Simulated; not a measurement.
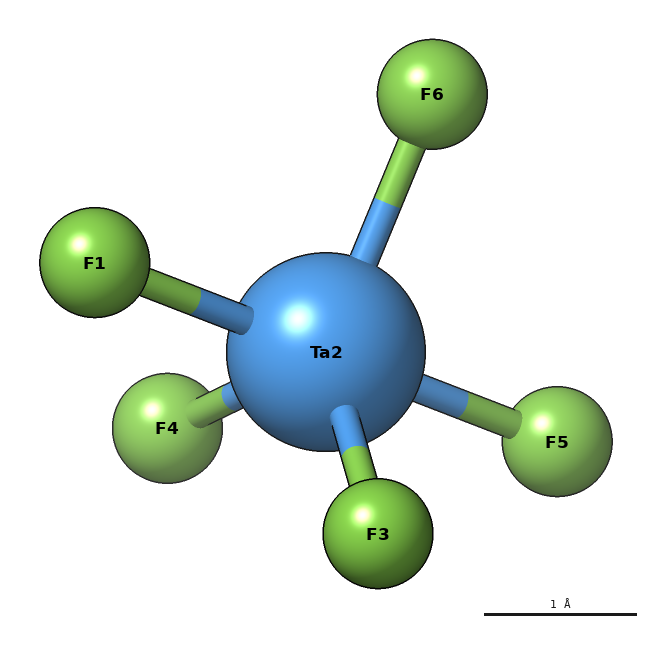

Orthographic view with a scale bar. The species is neutral and a spin singlet. Computed geometry: PBE0-D4/def2-TZVP optimisation.

Give an XYZ file in the frame of the picture: x to the right, y up, z towards the viewer, origin at the mean of the atomic positions.

```xyz
6
TaF5
F   -1.53   0.59   0.91
Ta   0.00   0.00   0.00
F    0.34  -1.20   1.36
F   -1.05  -0.50  -1.43
F    1.53  -0.59  -0.91
F    0.70   1.71   0.07
```

Timing: a run of the PBE0-D4/def2-TZVP relaxation behind this (6 atoms in its input) took 11 s of wall time on 4 threads of Intel Xeon Platinum 8488C. The host was shared, so the time is rough. The program was a development build.
